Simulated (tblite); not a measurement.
# Geometry relaxation, with input and output: C3H12ClFOSi4 (part 1 of 2)

- system: C3H12ClFOSi4
- method: GFN2-xTB geometry optimisation, gas phase (tblite 0.8.0)

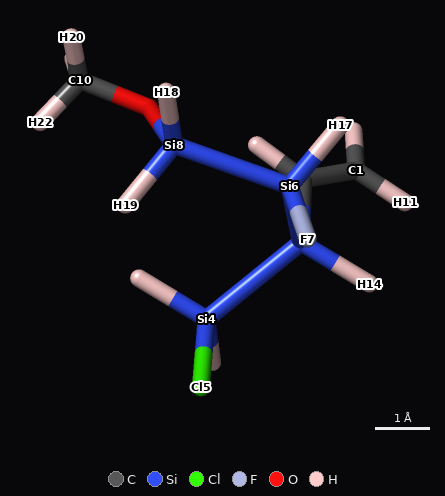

The starting structure (stick view, seen at a tilt; atoms are numbered from 1 in the order of the input).

The input:
```
{"job": {"xc": "GFN2-xTB", "basis": "xTB", "kind": "relax"}, "charge": 0, "multiplicity": 1}
C     -2.879300    -2.181400    -0.232400
C     -1.797000    -1.405700    -0.291200
Si    -1.768900     0.430200    -0.282400
Si    -0.755400     1.246400    -2.183300
Cl    -0.651100     3.281400    -2.164000
Si    -0.607800     1.246900     1.514200
F     -0.899700     2.813700     1.727700
Si     1.646500     0.884700     1.122400
O      1.880000    -0.662200     0.518200
C      3.196300    -1.062000     0.207100
H     -3.896200    -1.767700    -0.189700
H     -2.807800    -3.265600    -0.228700
H     -0.817100    -1.878800    -0.310600
H     -3.191300     0.900000    -0.226100
H     -1.499200     0.853300    -3.400200
H      0.637500     0.738100    -2.270300
H     -1.033000     0.534500     2.755800
H      2.453000     1.031200     2.351100
H      2.144700     1.838900     0.106600
H      3.845600    -1.048300     1.098500
H      3.160000    -2.081600    -0.169100
H      3.629600    -0.426600    -0.581600
```

The first line tells a small driver script what to run in tblite; the rest is the geometry in Å.

Command:
```bash
OMP_NUM_THREADS=1 python <driver script> task.json out
```

Log:
```
step      E/eV     max force
  0    -894.95842    1.583
  1    -895.05251    0.758
  2    -895.10814    0.711
  3    -895.13879    0.666
  4    -895.18439    0.492
  5    -895.22569    0.448
  6    -895.25263    0.419
  7    -895.28264    0.471
  8    -895.29837    0.322
  9    -895.30690    0.177
 10    -895.31172    0.173
 11    -895.31753    0.234
 12    -895.32410    0.244
 13    -895.33030    0.201
 14    -895.33501    0.163
 15    -895.33873    0.144
 16    -895.34179    0.125
 17    -895.34445    0.121
 18    -895.34701    0.131
 19    -895.34988    0.137
 20    -895.35340    0.175
 21    -895.35699    0.148
 22    -895.35957    0.105
 23    -895.36129    0.093
 24    -895.36289    0.114
 25    -895.36467    0.105
 26    -895.36648    0.084
 27    -895.36796    0.071
 28    -895.36915    0.071
 29    -895.37043    0.083
 30    -895.37200    0.085
 31    -895.37359    0.098
 32    -895.37487    0.083
 33    -895.37585    0.070
 34    -895.37668    0.065
 35    -895.37754    0.064
 36    -895.37840    0.079
 37    -895.37914    0.092
 38    -895.37975    0.074
 39    -895.38026    0.055
 40    -895.38065    0.037
 41    -895.38065    0.037
 42    -895.38080    0.029
 43    -895.38110    0.031
 44    -895.38122    0.035
 45    -895.38156    0.045
 46    -895.38187    0.050
 47    -895.38208    0.029
 48    -895.38226    0.027
 49    -895.38251    0.045
 50    -895.38278    0.053
 51    -895.38299    0.038
 52    -895.38312    0.025
 53    -895.38323    0.031
 54    -895.38338    0.045
 55    -895.38355    0.049
 56    -895.38371    0.037
 57    -895.38382    0.023
 58    -895.38391    0.025
 59    -895.38401    0.033
 60    -895.38412    0.034
 61    -895.38424    0.025
 62    -895.38435    0.023
 63    -895.38445    0.025
 64    -895.38454    0.026
 65    -895.38463    0.020
 66    -895.38471    0.020
 67    -895.38478    0.020
 68    -895.38485    0.019
 69    -895.38493    0.020
 70    -895.38503    0.026
 71    -895.38513    0.027
 72    -895.38523    0.024
 73    -895.38534    0.022
 74    -895.38547    0.031
 75    -895.38560    0.028
 76    -895.38573    0.024
 77    -895.38583    0.027
 78    -895.38593    0.023
 79    -895.38605    0.027
 80    -895.38620    0.031
 81    -895.38635    0.034
 82    -895.38648    0.029
 83    -895.38659    0.021
 84    -895.38668    0.022
 85    -895.38675    0.023
 86    -895.38681    0.018
 87    -895.38688    0.019
 88    -895.38696    0.022
 89    -895.38705    0.021
 90    -895.38713    0.022
 91    -895.38719    0.016
 92    -895.38724    0.017
 93    -895.38730    0.023
 94    -895.38738    0.027
 95    -895.38747    0.023
 96    -895.38756    0.025
 97    -895.38765    0.022
 98    -895.38773    0.019
 99    -895.38779    0.016
100    -895.38784    0.017
101    -895.38790    0.018
102    -895.38800    0.026
103    -895.38815    0.036
104    -895.38835    0.038
105    -895.38855    0.040
106    -895.38873    0.039
107    -895.38892    0.042
108    -895.38914    0.045
109    -895.38938    0.036
110    -895.38961    0.036
111    -895.38979    0.046
112    -895.39001    0.065
113    -895.39030    0.052
114    -895.39091    0.047
115    -895.39115    0.050
116    -895.39149    0.048
117    -895.39181    0.045
118    -895.39229    0.061
119    -895.39283    0.059
120    -895.39342    0.059
121    -895.39152    0.193
122    -895.39425    0.055
123    -895.39462    0.049
124    -895.39449    0.153
125    -895.39599    0.040
126    -895.39634    0.041
127    -895.39653    0.079
128    -895.39685    0.030
129    -895.39701    0.029
130    -895.39765    0.042
131    -895.39796    0.051
132    -895.39844    0.049
133    -895.39876    0.034
134    -895.39903    0.033
135    -895.39925    0.055
136    -895.39948    0.061
137    -895.39974    0.047
138    -895.40041    0.059
139    -895.40077    0.061
140    -895.40167    0.061
141    -895.40254    0.053
142    -895.40045    0.200
143    -895.40336    0.049
144    -895.40375    0.046
145    -895.40338    0.139
146    -895.40487    0.040
147    -895.40521    0.030
148    -895.40565    0.046
149    -895.40585    0.030
150    -895.40607    0.029
151    -895.40627    0.035
152    -895.40648    0.028
153    -895.40666    0.024
154    -895.40680    0.024
155    -895.40693    0.028
156    -895.40707    0.028
157    -895.40719    0.025
158    -895.40730    0.020
159    -895.40739    0.016
160    -895.40747    0.020
161    -895.40754    0.022
162    -895.40763    0.021
163    -895.40772    0.018
164    -895.40779    0.020
165    -895.40785    0.021
166    -895.40791    0.018
167    -895.40797    0.019
168    -895.40803    0.019
169    -895.40809    0.015
170    -895.40816    0.017
171    -895.40823    0.022
172    -895.40833    0.023
173    -895.40842    0.020
174    -895.40851    0.018
175    -895.40859    0.022
176    -895.40867    0.025
177    -895.40874    0.018
178    -895.40878    0.012
179    -895.40881    0.011
180    -895.40884    0.012
181    -895.40888    0.018
182    -895.40893    0.018
183    -895.40895    0.012
184    -895.40897    0.010
185    -895.40899    0.010
186    -895.40901    0.010
187    -895.40902    0.009
188    -895.40904    0.009
189    -895.40905    0.009
190    -895.40907    0.011
191    -895.40909    0.010
192    -895.40910    0.007
193    -895.40910    0.005
194    -895.40911    0.006
195    -895.40912    0.008
196    -895.40914    0.012
197    -895.40916    0.015
198    -895.40919    0.016
199    -895.40923    0.012
200    -895.40926    0.015
201    -895.40929    0.017
202    -895.40932    0.013
203    -895.40935    0.014
204    -895.40939    0.014
205    -895.40943    0.021
206    -895.40949    0.027
207    -895.40957    0.026
208    -895.40967    0.023
209    -895.40977    0.024
210    -895.40987    0.026
211    -895.40995    0.022
212    -895.41002    0.024
213    -895.41008    0.025
214    -895.41014    0.023
215    -895.41020    0.020
216    -895.41024    0.013
217    -895.41026    0.010
218    -895.41029    0.010
219    -895.41031    0.010
220    -895.41034    0.010
221    -895.41036    0.011
222    -895.41038    0.013
223    -895.41041    0.013
224    -895.41043    0.013
225    -895.41045    0.013
226    -895.41046    0.009
227    -895.41047    0.009
228    -895.41049    0.010
229    -895.41052    0.010
230    -895.41055    0.011
231    -895.41058    0.013
232    -895.41062    0.014
233    -895.41066    0.016
234    -895.41071    0.020
235    -895.41077    0.024
236    -895.41083    0.020
237    -895.41092    0.025
238    -895.41105    0.026
239    -895.41119    0.029
240    -895.41134    0.033
241    -895.41149    0.027
242    -895.41164    0.025
243    -895.41179    0.023
244    -895.41190    0.026
245    -895.41203    0.028
246    -895.41214    0.025
247    -895.41230    0.021
248    -895.41239    0.024
249    -895.41259    0.035
250    -895.41280    0.042
251    -895.41306    0.044
252    -895.41329    0.052
253    -895.41347    0.036
254    -895.41363    0.028
255    -895.41371    0.018
256    -895.41377    0.024
257    -895.41384    0.029
258    -895.41392    0.026
259    -895.41401    0.022
260    -895.41406    0.016
261    -895.41410    0.014
262    -895.41413    0.015
263    -895.41417    0.014
264    -895.41420    0.012
265    -895.41422    0.015
266    -895.41425    0.017
267    -895.41429    0.017
268    -895.41434    0.016
269    -895.41439    0.018
270    -895.41444    0.023
271    -895.41448    0.025
272    -895.41452    0.018
273    -895.41457    0.012
274    -895.41460    0.012
275    -895.41463    0.011
276    -895.41465    0.012
277    -895.41467    0.013
278    -895.41468    0.009
279    -895.41470    0.011
280    -895.41472    0.012
281    -895.41474    0.013
282    -895.41477    0.009
283    -895.41479    0.010
284    -895.41480    0.010
285    -895.41483    0.013
286    -895.41484    0.012
287    -895.41486    0.009
288    -895.41487    0.007
289    -895.41488    0.008
290    -895.41489    0.011
291    -895.41490    0.010
292    -895.41491    0.009
293    -895.41493    0.010
294    -895.41495    0.011
295    -895.41497    0.014
296    -895.41499    0.013
297    -895.41502    0.012
298    -895.41505    0.012
299    -895.41507    0.012
300    -895.41510    0.014
301    -895.41513    0.013
302    -895.41516    0.014
303    -895.41520    0.014
304    -895.41523    0.017
305    -895.41526    0.014
306    -895.41529    0.012
307    -895.41531    0.011
308    -895.41533    0.010
309    -895.41535    0.010
310    -895.41536    0.009
311    -895.41538    0.008
312    -895.41540    0.009
313    -895.41541    0.010
314    -895.41543    0.012
315    -895.41545    0.013
316    -895.41547    0.009
317    -895.41548    0.009
318    -895.41549    0.008
319    -895.41549    0.008
320    -895.41550    0.010
321    -895.41551    0.009
322    -895.41552    0.009
323    -895.41553    0.008
324    -895.41554    0.005
325    -895.41554    0.005
326    -895.41554    0.005
327    -895.41555    0.006
328    -895.41556    0.006
329    -895.41556    0.005
330    -895.41556    0.004
331    -895.41557    0.004
```

Trajectory as extended XYZ (Å, eV, eV/Å), 12 frames, from step=0 to step=331:
```
22
Properties=species:S:1:pos:R:3:forces:R:3 step=0 energy=-894.95842
C    -2.8793   -2.1814   -0.2324   -0.0560   0.1590  -0.0180
C    -1.7970   -1.4057   -0.2912   -0.2790  -1.1270   0.0890
Si   -1.7689    0.4302   -0.2824   -0.8690   1.3220  -0.0630
Si   -0.7554    1.2464   -2.1833    0.1060  -0.1980  -0.4210
Cl   -0.6511    3.2814   -2.1640    0.0180  -0.2280  -0.0210
Si   -0.6078    1.2469    1.5142    0.5060  -1.3100   0.3520
F    -0.8997    2.8137    1.7277    0.0480   0.1210   0.1480
Si    1.6465    0.8847    1.1224   -0.1190  -0.2220  -0.0320
O     1.8800   -0.6622    0.5182    0.3250   1.0470   0.3630
C     3.1963   -1.0620    0.2071   -0.1360  -0.0320  -0.0090
H    -3.8962   -1.7677   -0.1897    0.6670  -0.2030  -0.0480
H    -2.8078   -3.2656   -0.2287   -0.0850   0.2300   0.0160
H    -0.8171   -1.8788   -0.3106   -0.1670  -0.0670  -0.0380
H    -3.1913    0.9000   -0.2261    0.1540  -0.1830  -0.0800
H    -1.4992    0.8533   -3.4002    0.2850   0.1550   0.0660
H     0.6375    0.7381   -2.2703   -0.2930   0.1950  -0.1540
H    -1.0330    0.5345    2.7558    0.0460   0.5340  -0.1240
H     2.4530    1.0312    2.3511    0.1260  -0.0060  -0.1900
H     2.1447    1.8389    0.1066    0.1540  -0.1190   0.1500
H     3.8456   -1.0483    1.0985   -0.2350   0.1340  -0.3060
H     3.1600   -2.0816   -0.1691   -0.0910  -0.1250  -0.0160
H     3.6296   -0.4266   -0.5816   -0.1050  -0.0750   0.3340
22
Properties=species:S:1:pos:R:3:forces:R:3 step=30 energy=-895.37200
C    -2.8979   -2.2215   -0.2626   -0.0150   0.0140   0.0300
C    -1.8301   -1.4415   -0.3351    0.0190  -0.0260   0.0370
Si   -1.8212    0.4471   -0.3076    0.0640  -0.0480   0.0210
Si   -0.8186    1.1854   -2.2825   -0.0280   0.0200   0.0220
Cl   -0.6758    3.2132   -2.2098    0.0180   0.0120   0.0060
Si   -0.5004    1.0826    1.5302    0.0490  -0.0250   0.0440
F    -0.7985    2.6632    1.7974   -0.0380   0.0070  -0.0050
Si    1.7793    1.0548    1.2567   -0.0010   0.0260   0.0120
O     1.9265   -0.4520    0.6545   -0.0610   0.0190  -0.0130
C     3.1015   -1.0604    0.2269   -0.0030  -0.0150  -0.0140
H    -3.8926   -1.8075   -0.1987    0.0440  -0.0150  -0.0260
H    -2.8397   -3.3020   -0.2532    0.0000   0.0830  -0.0160
H    -0.8566   -1.9195   -0.3775   -0.0200   0.0140  -0.0360
H    -3.2366    0.8673   -0.2450   -0.0440   0.0030   0.0140
H    -1.4506    0.9052   -3.5725   -0.0300  -0.0430  -0.0210
H     0.5584    0.6993   -2.4004    0.0520  -0.0120  -0.0360
H    -0.9654    0.5480    2.8201   -0.0130  -0.0070  -0.0010
H     2.6812    1.2038    2.4178   -0.0460   0.0260  -0.0280
H     2.2864    2.0426    0.2850    0.0370  -0.0200   0.0230
H     3.8219   -1.1368    1.0424    0.0180   0.0190   0.0440
H     2.8616   -2.0603   -0.1295   -0.0260  -0.0710  -0.0240
H     3.5569   -0.4917   -0.5848    0.0250   0.0360  -0.0320
22
Properties=species:S:1:pos:R:3:forces:R:3 step=60 energy=-895.38412
C    -2.8809   -2.2021   -0.2739    0.0120   0.0050   0.0010
C    -1.7942   -1.4490   -0.3434   -0.0060   0.0010   0.0050
Si   -1.7710    0.4378   -0.2874    0.0010  -0.0340  -0.0020
Si   -0.8113    1.1602   -2.2902   -0.0010  -0.0040   0.0070
Cl   -0.6410    3.1860   -2.2390    0.0050   0.0140  -0.0030
Si   -0.4856    1.0903    1.5646   -0.0080   0.0050  -0.0120
F    -0.8466    2.6572    1.8362   -0.0020  -0.0030   0.0040
Si    1.7869    1.0893    1.2666   -0.0020   0.0050   0.0050
O     1.8947   -0.4105    0.6353    0.0150   0.0130   0.0010
C     3.0593   -1.0520    0.2229    0.0000   0.0040  -0.0020
H    -3.8623   -1.7636   -0.1905    0.0130  -0.0060   0.0020
H    -2.8508   -3.2815   -0.2958   -0.0020   0.0100  -0.0070
H    -0.8341   -1.9469   -0.4239   -0.0100   0.0200   0.0020
H    -3.1941    0.8446   -0.2223    0.0040   0.0060   0.0080
H    -1.5162    0.8575   -3.5391   -0.0130  -0.0040  -0.0060
H     0.5568    0.6706   -2.4911    0.0110  -0.0160  -0.0030
H    -0.9348    0.5281    2.8482   -0.0120  -0.0020   0.0000
H     2.6701    1.2118    2.4415    0.0060  -0.0060   0.0020
H     2.3397    2.0754    0.3206    0.0010  -0.0050   0.0040
H     3.7699   -1.1327    1.0485   -0.0070  -0.0050  -0.0070
H     2.7994   -2.0521   -0.1262   -0.0050   0.0100   0.0020
H     3.5358   -0.4989   -0.5897    0.0000  -0.0070  -0.0010
```

Time and hardware: the GFN2-xTB geometry optimisation behind this (22 atoms in its input) took 7.2 s (wall time) on one thread of AMD EPYC 7B13. The host was shared with other jobs, which can slow a run.
